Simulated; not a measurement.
**CoSn3: a scan of the volume**

Aim, for CoSn3: follow energy and moments against volume.

Program: an electronic-structure code. Level of theory: DFT PBEsol, scalar-relativistic, plane waves, PAW. These are calculated values, not measurements.

### Step 1. The system as given

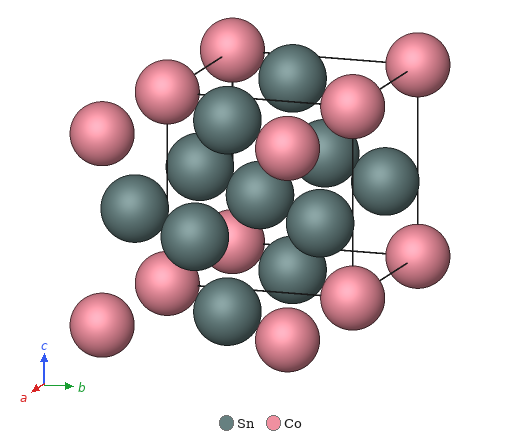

The starting structure, seen slightly off an axis (tin teal, cobalt pink). 2×1×1 cells are drawn. Atoms on the faces are drawn again on the opposite ones.

As a file:

```cif
data_structure
_symmetry_space_group_name_H-M 'Pm-3m'
_symmetry_Int_Tables_number 221
_cell_length_a 4.3977
_cell_length_b 4.3977
_cell_length_c 4.3977
_cell_angle_alpha 90.000
_cell_angle_beta 90.000
_cell_angle_gamma 90.000
_cell_volume 85.05
loop_
_atom_site_label
_atom_site_type_symbol
_atom_site_symmetry_multiplicity
_atom_site_Wyckoff_symbol
_atom_site_fract_x
_atom_site_fract_y
_atom_site_fract_z
_atom_site_occupancy
Sn1 Sn 3 c 0.00000 0.50000 0.50000 1
Co1 Co 1 a 0.00000 0.00000 0.00000 1
```

It is the result of an earlier relaxation at this level (volume 21.26 Å³/atom; gap on the mesh: none (metal), site moments up to 1.3 μB).

This is a hypothetical structure, made by putting the elements on a prototype's sites.

### Step 2. V/V0 = 0.8, start: ferromagnetic

Input file input.yaml:

```yaml
crystal:
  lattice:
    - [4.0824299244, 0.0, 0.0]
    - [0.0, 4.0824299244, 0.0]
    - [0.0, 0.0, 4.0824299244]
  atoms:
    - { symbol: Sn, position: [0.0, 0.5, 0.5] }
    - { symbol: Sn, position: [0.5, 0.0, 0.5] }
    - { symbol: Sn, position: [0.5, 0.5, 0.0] }
    - { symbol: Co, position: [0.0, 0.0, 0.0], spin: 2.0 }
basis:
  ecutwfc: 420
kpoints:
  mp_grid: { grid: [10, 10, 10] }
hamiltonian:
  xc: pbesol
scf:
  occupations: { method: gaussian, width: 0.1 }
  lower_state_search: "off"
output:
  forces: true
  stress: true
  eigenvalues: true
  populations: true
magnetization:
  spin_polarized: true
```

On the command line:

```sh
> dft run input.yaml --threads 1 --pin off --max-ram 2560MiB --backend cpu --events-out ev --progress --plain --runs-dir out
```

Output, shortened:

```text
Warning: RAYON_NUM_THREADS=1 ignored (pool sized by the plan → 1); use --threads N
[...]
Pseudopotentials: kind: paw
Pseudopotential: Sn, paw, valence charge 14, recommended cutoff 420 eV (normal), Sn.paw
Pseudopotential: Co, paw, valence charge 17, recommended cutoff 420 eV (normal), Co.paw
Functional definition: PBEsol
[...]
Crystal: 4 atoms, lattice volume = 68.039 Å³
Basis set: ecut = 420 eV, 1357 PW (Γ), exchange–correlation on 60×60×60 points (8 copies of the dense FFT grid, shifted against one another)
Bands: 37, of which v1, the nominal top of the filled ones, is band 30 counted from 1 (29 counted from 0)
Symmetry: 48 space group operations
Space group: Pm-3m (ITA 221), of the structure as read, at distance tolerance 4.1e-5 Å
Magnetic group: BNS 221.92 (UNI 1594), of the structure as read, at distance tolerance 4.1e-5 Å
k-points: 56 of 1000
[...]
WARN: the starting moments were not kept: the SCF closed with an absolute magnetisation of 8.1e-6 μB, where they sum to 2 μB in size (1 site). That is at most 0.1 of that sum. Measured as dr2_m measures the in/out step, that magnetisation stands 1.1e-10 eV from none, at or under the [...]
Free energy (F): -22939.469470 eV
[...]
E sigma→0 (E₀):  -22939.463626 eV
Entropy (-TS):   -0.011688 eV (-2.922 meV/atom)
Fermi energy:    17.277687 eV
[...]
--- Forces (eV/Å), atoms counted from 1 ---
  atom   1  Sn     0.00000000    -0.00000000     0.00000000
  atom   2  Sn     0.00000000    -0.00000000    -0.00000000
  atom   3  Sn     0.00000000    -0.00000000    -0.00000000
  atom   4  Co    -0.00000000     0.00000000    -0.00000000
[...]
--- Stress (GPa, compression-positive) ---
       26.319257       0.000000       0.000000
        0.000000      26.319257       0.000000
        0.000000      -0.000000      26.319257
  P = ⅓ Tr σ = 26.3193 GPa (263.193 kbar)
--- Band table (eV; the first three rows and the last of 112) ---
[...]
--- Löwdin populations: 4 sites ---
  site symbol       q [e]    m [muB]
     0     Sn     13.9690    -0.0000
     1     Sn     13.9690    -0.0000
     2     Sn     13.9690    -0.0000
     3     Co     16.7420     0.0000
  spilling = 0.005950 (of n_electrons = 59.000000)
```

It took 37 s on 1 thread of Intel Xeon Platinum 8375C at 2.90GHz (Ice Lake), shared host; peak memory 0.53 GiB.

This run gives -5734.8659 eV/atom at zero smearing, pressure 26.32 GPa and no gap on the mesh. The moments have vanished. The log warns that the starting moments were lost.

### Step 3. V/V0 = 0.86, start: ferromagnetic

input.yaml, as its differences from that of step 2:

```diff
@@ -2,5 +2,5 @@
   lattice:
-    - [4.0824299244, 0.0, 0.0]
-    - [0.0, 4.0824299244, 0.0]
-    - [0.0, 0.0, 4.0824299244]
+    - [4.1820404277, 0.0, 0.0]
+    - [0.0, 4.1820404277, 0.0]
+    - [0.0, 0.0, 4.1820404277]
   atoms:
```

On the command line:

```sh
> dft run input.yaml --threads 1 --pin off --max-ram 2560MiB --backend cpu --events-out ev --progress --plain --runs-dir out
```

Output, shortened:

```text
Warning: RAYON_NUM_THREADS=1 ignored (pool sized by the plan → 1); use --threads N
[...]
[... 4 set-up lines as earlier in the session ...]
[...]
Crystal: 4 atoms, lattice volume = 73.142 Å³
[...]
--- Stress (GPa, compression-positive) ---
       14.921214      -0.000000       0.000000
        0.000000      14.921214       0.000000
        0.000000       0.000000      14.921214
  P = ⅓ Tr σ = 14.9212 GPa (149.212 kbar)
--- Band table (eV; the first three rows and the last of 112) ---
[...]
--- Löwdin populations: 4 sites ---
  site symbol       q [e]    m [muB]
     0     Sn     13.9943    -0.0035
     1     Sn     13.9943    -0.0035
     2     Sn     13.9943    -0.0035
     3     Co     16.6890     0.7440
  spilling = 0.005560 (of n_electrons = 59.000000)
```

Wall time 34 s (1 thread of Intel Xeon Platinum 8375C at 2.90GHz (Ice Lake), shared host); peak memory 0.55 GiB.

This run gives -5735.0240 eV/atom at zero smearing, pressure 14.92 GPa and no gap on the mesh. Site moments in spheres: Co +0.76 μB; cell moment 0.72 μB.

### Step 4. V/V0 = 0.92, start: ferromagnetic

input.yaml, as its differences from that of step 3:

```diff
@@ -2,5 +2,5 @@
   lattice:
-    - [4.1820404277, 0.0, 0.0]
-    - [0.0, 4.1820404277, 0.0]
-    - [0.0, 0.0, 4.1820404277]
+    - [4.2771191833, 0.0, 0.0]
+    - [0.0, 4.2771191833, 0.0]
+    - [0.0, 0.0, 4.2771191833]
   atoms:
```

On the command line:

```sh
> dft run input.yaml --threads 1 --pin off --max-ram 2560MiB --backend cpu --events-out ev --progress --plain --runs-dir out
```

Output:

```text
[... 51 lines left out ...]
SCF 1 converged in 21 iterations: F = -22940.446886 eV  dr2 = 5.03e-9
SCF converged after 21 iterations
Magnetization: 0.9929 μB (29.9965 up, 29.0035 down)
Absolute magnetization: 1.1836 μB (∫|ρ↑−ρ↓|, with the PAW one-centre terms)
Spin contamination: 0.0708 ħ² per cell (⟨S²⟩ above its minimum at these occupations)
Per-site moments (μB) at R_I (Å): [(-0.0016389420979875727, 1.2475567411124806), (-0.0016389420979874688, 1.2475567411124806), (-0.0016389420979875382, 1.2475567411124806), (1.0448030199840805, 1.2475567411124806)]
Free energy (F): -22940.446886 eV
Harris-Foulkes:  -22940.446886 eV  (|F-HF|=4.39e-9)
Internal energy: -22940.429618 eV  (E = F + TS)
E sigma→0 (E₀):  -22940.438252 eV
Entropy (-TS):   -0.017267 eV (-4.317 meV/atom)
Fermi energy:    14.510479 eV
--- Per-component energies (eV) ---
  E_band       = -402.524478
  E_kinetic    = 1021.142598
  E_local      = -5489.361700  (includes V_loc(G=0)·N_el)
  E_nonlocal   = 375.867642
  E_hartree    = 2875.036482
  E_xc         = -1297.711932
  E_vxc        = -498.016678  (∫ρ·V_xc dr)
  E_paw        = -13684.360799  (= ΣΔE_a)
  E_vpaw       = -1562.234863  (= ΣTr[D̂ρ^β])
  E_aug_tail   = 0.000116  (compensation charges beyond the density's cutoff)
  E_ewald      = -6742.084963
  E_core_change = 1.042939  (= ΣΔE_core)
  E_smearing   = -0.017267  (= −TS)
  E_closure    = -0.000000  (closes the sum)
  Σ components = -22940.446886   (vs F -22940.446886, Δ=0.00e0)
--- Forces (eV/Å), atoms counted from 1 ---
  atom   1  Sn     0.00000000     0.00000000     0.00000000
  atom   2  Sn     0.00000000    -0.00000000     0.00000000
  atom   3  Sn     0.00000000    -0.00000000     0.00000000
  atom   4  Co    -0.00000000     0.00000000    -0.00000000
  max |Σ_I F_I| component: 1.44e-28 eV/Å
--- Stress (GPa, compression-positive) ---
        6.997873       0.000000       0.000000
       -0.000000       6.997873       0.000000
        0.000000       0.000000       6.997873
  P = ⅓ Tr σ = 6.9979 GPa (69.979 kbar)
--- Band table (eV; the first three rows and the last of 112) ---
  k-point 0 ↑: bands = ["-80.0221", "-43.4847", "-43.4847", "-43.4847", "-7.4278", "-7.4278", "-7.4278", "-7.4197", "-7.1808", "-7.1808", "-7.0044", "-7.0044", "-7.0044", "-6.9876", "-6.9876", "-6.8191", "-6.8168", "-6.8168", "-6.8168", "1.8997", "10.0414", "10.0414", "10.5898", "10.5898", "10.5898", "12.9609", "12.9609", "12.9609", "13.9262", "13.9262", "14.5056", "17.8588", "17.8588", "17.8588", "19.3225", "19.3225", "19.3225"]
  k-point 1 ↑: bands = ["-80.0221", "-43.4847", "-43.4847", "-43.4847", "-7.4259", "-7.4145", "-7.4145", "-7.4097", "-7.1792", "-7.1725", "-7.0064", "-7.0050", "-7.0050", "-6.9956", "-6.9874", "-6.8327", "-6.8327", "-6.8262", "-6.8167", "1.9835", "8.9312", "10.1052", "10.6587", "10.6587", "11.4796", "12.9615", "12.9696", "12.9696", "13.8195", "14.0084", "14.8852", "17.6162", "17.6676", "17.6676", "18.8218", "19.1135", "19.1135"]
  k-point 2 ↑: bands = ["-80.0221", "-43.4847", "-43.4847", "-43.4847", "-7.4209", "-7.3817", "-7.3755", "-7.3755", "-7.1751", "-7.1489", "-7.0185", "-7.0115", "-7.0071", "-7.0071", "-6.9868", "-6.8778", "-6.8778", "-6.8464", "-6.8167", "2.2333", "7.5941", "10.2948", "10.8471", "10.8471", "12.2094", "12.9631", "13.0169", "13.0169", "13.5004", "14.1093", "16.1126", "16.9265", "16.9265", "17.1460", "17.8081", "19.1574", "19.1574"]
  k-point 55 ↓: bands = ["-78.8582", "-42.3454", "-42.3454", "-42.3454", "-7.3031", "-7.3031", "-7.3031", "-7.2253", "-7.2253", "-7.2253", "-7.2057", "-7.0295", "-7.0295", "-7.0295", "-6.9526", "-6.9526", "-6.8362", "-6.8362", "-6.8362", "7.3170", "7.3170", "7.3170", "8.0473", "9.6912", "9.6912", "9.6912", "13.3409", "14.1038", "14.1038", "14.6402", "14.6402", "14.6402", "22.6449", "22.6449", "23.4798", "23.4798", "23.4798"]
--- Löwdin populations: 4 sites ---
  site symbol       q [e]    m [muB]
     0     Sn     14.0150    -0.0069
     1     Sn     14.0150    -0.0069
     2     Sn     14.0150    -0.0069
     3     Co     16.6479     1.0266
  spilling = 0.005203 (of n_electrons = 59.000000)
```

Run time: 35 s. Hardware: 1 thread of Intel Xeon Platinum 8375C at 2.90GHz (Ice Lake), shared host; peak memory 0.56 GiB.

Read-out: -5735.1096 eV/atom at zero smearing, pressure 7.00 GPa and no gap on the mesh. Site moments in spheres: Co +1.04 μB; cell moment 0.99 μB.

### Step 5. V/V0 = 0.96, start: ferromagnetic

input.yaml, as its differences from that of step 4:

```diff
@@ -2,5 +2,5 @@
   lattice:
-    - [4.2771191833, 0.0, 0.0]
-    - [0.0, 4.2771191833, 0.0]
-    - [0.0, 0.0, 4.2771191833]
+    - [4.3382291422, 0.0, 0.0]
+    - [0.0, 4.3382291422, 0.0]
+    - [0.0, 0.0, 4.3382291422]
   atoms:
```

On the command line:

```sh
> dft run input.yaml --threads 1 --pin off --max-ram 2560MiB --backend cpu --events-out ev --progress --plain --runs-dir out
```

Output:

```text
[... 51 lines left out ...]
SCF 1 converged in 20 iterations: F = -22940.551501 eV  dr2 = 2.02e-10
SCF converged after 20 iterations
an eigenvalue changed by more than its tolerance at an iteration that met the thresholds in force, so the SCF went on 1 time: the last check found none over its tolerance
Magnetization: 1.1158 μB (30.0579 up, 28.9421 down)
Absolute magnetization: 1.3308 μB (∫|ρ↑−ρ↓|, with the PAW one-centre terms)
Spin contamination: 0.0890 ħ² per cell (⟨S²⟩ above its minimum at these occupations)
Per-site moments (μB) at R_I (Å): [(-0.003593407290970173, 1.265381388476172), (-0.003593407290969399, 1.265381388476172), (-0.0035934072909702608, 1.265381388476172), (1.1794202614340448, 1.265381388476172)]
Free energy (F): -22940.551501 eV
Harris-Foulkes:  -22940.551501 eV  (|F-HF|=1.67e-10)
Internal energy: -22940.532764 eV  (E = F + TS)
E sigma→0 (E₀):  -22940.542133 eV
Entropy (-TS):   -0.018737 eV (-4.684 meV/atom)
Fermi energy:    13.736945 eV
--- Per-component energies (eV) ---
  E_band       = -444.498734
  E_kinetic    = 1017.665987
  E_local      = -5635.181341  (includes V_loc(G=0)·N_el)
  E_nonlocal   = 375.850986
  E_hartree    = 2927.274333
  E_xc         = -1296.268599
  E_vxc        = -496.059117  (∫ρ·V_xc dr)
  E_paw        = -13683.803681  (= ΣΔE_a)
  E_vpaw       = -1561.324719  (= ΣTr[D̂ρ^β])
  E_aug_tail   = -0.000018  (compensation charges beyond the density's cutoff)
  E_ewald      = -6647.113369
  E_core_change = 1.042939  (= ΣΔE_core)
  E_smearing   = -0.018737  (= −TS)
  E_closure    = 0.000000  (closes the sum)
  Σ components = -22940.551501   (vs F -22940.551501, Δ=0.00e0)
--- Forces (eV/Å), atoms counted from 1 ---
  atom   1  Sn     0.00000000     0.00000000    -0.00000000
  atom   2  Sn     0.00000000    -0.00000000     0.00000000
  atom   3  Sn     0.00000000    -0.00000000     0.00000000
  atom   4  Co    -0.00000000     0.00000000     0.00000000
  max |Σ_I F_I| component: 6.00e-29 eV/Å
--- Stress (GPa, compression-positive) ---
        3.028247       0.000000       0.000000
        0.000000       3.028247       0.000000
        0.000000       0.000000       3.028247
  P = ⅓ Tr σ = 3.0282 GPa (30.282 kbar)
--- Band table (eV; the first three rows and the last of 112) ---
  k-point 0 ↑: bands = ["-80.8915", "-44.3509", "-44.3509", "-44.3509", "-8.0995", "-8.0995", "-8.0995", "-8.0880", "-7.8783", "-7.8783", "-7.7250", "-7.7250", "-7.7250", "-7.7124", "-7.7124", "-7.5618", "-7.5600", "-7.5600", "-7.5600", "1.4976", "9.2623", "9.2623", "10.0061", "10.0061", "10.0061", "12.1301", "12.1301", "12.1301", "13.0194", "13.0194", "13.7274", "16.9925", "16.9925", "16.9925", "18.4506", "18.4506", "18.4506"]
  k-point 1 ↑: bands = ["-80.8915", "-44.3509", "-44.3509", "-44.3509", "-8.0978", "-8.0876", "-8.0876", "-8.0794", "-7.8770", "-7.8710", "-7.7266", "-7.7255", "-7.7255", "-7.7194", "-7.7122", "-7.5739", "-7.5739", "-7.5680", "-7.5599", "1.5786", "8.2707", "9.3229", "10.0705", "10.0705", "10.7854", "12.1308", "12.1422", "12.1422", "12.9223", "13.1019", "14.0917", "16.7509", "16.8038", "16.8038", "17.9510", "18.2430", "18.2430"]
  k-point 2 ↑: bands = ["-80.8915", "-44.3509", "-44.3509", "-44.3509", "-8.0935", "-8.0550", "-8.0529", "-8.0529", "-7.8736", "-7.8505", "-7.7395", "-7.7310", "-7.7273", "-7.7273", "-7.7118", "-7.6135", "-7.6135", "-7.5858", "-7.5599", "1.8198", "6.9926", "9.5018", "10.2454", "10.2454", "11.4774", "12.1325", "12.1993", "12.1993", "12.6324", "13.2170", "15.2626", "16.0835", "16.0835", "16.2792", "16.9512", "18.2700", "18.2700"]
  k-point 55 ↓: bands = ["-79.5834", "-43.0700", "-43.0700", "-43.0700", "-7.9865", "-7.9865", "-7.9865", "-7.9217", "-7.9217", "-7.9217", "-7.9000", "-7.7471", "-7.7471", "-7.7471", "-7.6803", "-7.6803", "-7.5771", "-7.5771", "-7.5771", "6.6424", "6.6424", "6.6424", "7.5709", "9.1422", "9.1422", "9.1422", "12.6037", "13.3766", "13.3766", "13.8931", "13.8931", "13.8931", "21.5711", "21.5711", "22.3257", "22.3257", "22.3257"]
--- Löwdin populations: 4 sites ---
  site symbol       q [e]    m [muB]
     0     Sn     14.0268    -0.0102
     1     Sn     14.0268    -0.0102
     2     Sn     14.0268    -0.0102
     3     Co     16.6256     1.1600
  spilling = 0.004981 (of n_electrons = 59.000000)
```

Wall time 40 s (1 thread of Intel Xeon Platinum 8375C at 2.90GHz (Ice Lake), shared host); peak memory 0.56 GiB.

This run gives -5735.1355 eV/atom at zero smearing, pressure 3.03 GPa and no gap on the mesh. Site moments in spheres: Co +1.18 μB; cell moment 1.12 μB.

### Step 6. V/V0 = 1.04, start: ferromagnetic

input.yaml, as its differences from that of step 5:

```diff
@@ -2,5 +2,5 @@
   lattice:
-    - [4.3382291422, 0.0, 0.0]
-    - [0.0, 4.3382291422, 0.0]
-    - [0.0, 0.0, 4.3382291422]
+    - [4.4555349651, 0.0, 0.0]
+    - [0.0, 4.4555349651, 0.0]
+    - [0.0, 0.0, 4.4555349651]
   atoms:
```

On the command line:

```sh
> dft run input.yaml --threads 1 --pin off --max-ram 2560MiB --backend cpu --events-out ev --progress --plain --runs-dir out
```

Output:

```text
[... 50 lines left out ...]
SCF 1 converged in 20 iterations: F = -22940.555418 eV  dr2 = 1.35e-9
SCF converged after 20 iterations
Magnetization: 1.3845 μB (30.1922 up, 28.8078 down)
Absolute magnetization: 1.6192 μB (∫|ρ↑−ρ↓|, with the PAW one-centre terms)
Spin contamination: 0.1216 ħ² per cell (⟨S²⟩ above its minimum at these occupations)
Per-site moments (μB) at R_I (Å): [(-0.004287273224495931, 1.2995973323998409), (-0.0042872732244961876, 1.2995973323998409), (-0.004287273224495943, 1.2995973323998409), (1.4540397910265186, 1.2995973323998409)]
Free energy (F): -22940.555418 eV
Harris-Foulkes:  -22940.555418 eV  (|F-HF|=7.20e-10)
Internal energy: -22940.534576 eV  (E = F + TS)
E sigma→0 (E₀):  -22940.544997 eV
Entropy (-TS):   -0.020842 eV (-5.210 meV/atom)
Fermi energy:    12.360257 eV
--- Per-component energies (eV) ---
  E_band       = -519.735828
  E_kinetic    = 1011.735719
  E_local      = -5906.076290  (includes V_loc(G=0)·N_el)
  E_nonlocal   = 375.982543
  E_hartree    = 3025.487143
  E_xc         = -1293.790725
  E_vxc        = -492.673848  (∫ρ·V_xc dr)
  E_paw        = -13682.808558  (= ΣΔE_a)
  E_vpaw       = -1559.681091  (= ΣTr[D̂ρ^β])
  E_aug_tail   = 0.000079  (compensation charges beyond the density's cutoff)
  E_ewald      = -6472.107425
  E_core_change = 1.042939  (= ΣΔE_core)
  E_smearing   = -0.020842  (= −TS)
  E_closure    = 0.000000  (closes the sum)
  Σ components = -22940.555418   (vs F -22940.555418, Δ=0.00e0)
--- Forces (eV/Å), atoms counted from 1 ---
  atom   1  Sn     0.00000000     0.00000000     0.00000000
  atom   2  Sn     0.00000000    -0.00000000     0.00000000
  atom   3  Sn     0.00000000     0.00000000    -0.00000000
  atom   4  Co    -0.00000000     0.00000000     0.00000000
  max |Σ_I F_I| component: 2.36e-28 eV/Å
--- Stress (GPa, compression-positive) ---
       -2.422328       0.000000       0.000000
        0.000000      -2.422328      -0.000000
        0.000000       0.000000      -2.422328
  P = ⅓ Tr σ = -2.4223 GPa (-24.223 kbar)
--- Band table (eV; the first three rows and the last of 112) ---
  k-point 0 ↑: bands = ["-82.4847", "-45.9387", "-45.9387", "-45.9387", "-9.3043", "-9.3043", "-9.3043", "-9.2895", "-9.1260", "-9.1260", "-9.0087", "-9.0087", "-9.0087", "-9.0020", "-9.0020", "-8.8806", "-8.8793", "-8.8793", "-8.8793", "0.7861", "7.8607", "7.8607", "8.9744", "8.9744", "8.9744", "10.6014", "10.6014", "10.6014", "11.3927", "11.3927", "12.3357", "15.4501", "15.4501", "15.4501", "16.8849", "16.8849", "16.8849"]
  k-point 1 ↑: bands = ["-82.4847", "-45.9388", "-45.9387", "-45.9387", "-9.3031", "-9.2948", "-9.2948", "-9.2829", "-9.1251", "-9.1204", "-9.0100", "-9.0091", "-9.0091", "-9.0074", "-9.0019", "-8.8902", "-8.8902", "-8.8854", "-8.8793", "0.8620", "7.0697", "7.9144", "9.0292", "9.0292", "9.5639", "10.6020", "10.6211", "10.6211", "11.3133", "11.4730", "12.6770", "15.2125", "15.2680", "15.2680", "16.3945", "16.6846", "16.6846"]
  k-point 2 ↑: bands = ["-82.4847", "-45.9388", "-45.9387", "-45.9387", "-9.2998", "-9.2671", "-9.2671", "-9.2642", "-9.1227", "-9.1045", "-9.0229", "-9.0132", "-9.0104", "-9.0104", "-9.0015", "-8.9211", "-8.9211", "-8.8993", "-8.8793", "1.0878", "5.9111", "8.0712", "9.1741", "9.1741", "10.1665", "10.6037", "10.7019", "10.7019", "11.0775", "11.6091", "13.7505", "14.5888", "14.5888", "14.7420", "15.4313", "16.6850", "16.6850"]
  k-point 55 ↓: bands = ["-80.8853", "-44.3716", "-44.3716", "-44.3716", "-9.2108", "-9.2108", "-9.2108", "-9.1652", "-9.1652", "-9.1652", "-9.1421", "-9.0252", "-9.0252", "-9.0252", "-8.9745", "-8.9745", "-8.8923", "-8.8923", "-8.8923", "5.4497", "5.4497", "5.4497", "6.7348", "8.1760", "8.1760", "8.1760", "11.3020", "12.0610", "12.0610", "12.5638", "12.5638", "12.5638", "19.6565", "19.6565", "20.2771", "20.2771", "20.2771"]
--- Löwdin populations: 4 sites ---
  site symbol       q [e]    m [muB]
     0     Sn     14.0505    -0.0115
     1     Sn     14.0505    -0.0115
     2     Sn     14.0505    -0.0115
     3     Co     16.5784     1.4337
  spilling = 0.004577 (of n_electrons = 59.000000)
```

It took 41 s on 1 thread of Intel Xeon Platinum 8375C at 2.90GHz (Ice Lake), shared host; peak memory 0.58 GiB.

Result: -5735.1362 eV/atom at zero smearing, pressure -2.42 GPa and no gap on the mesh. Site moments in spheres: Co +1.45 μB; cell moment 1.38 μB.

[end of part 1 of 3]
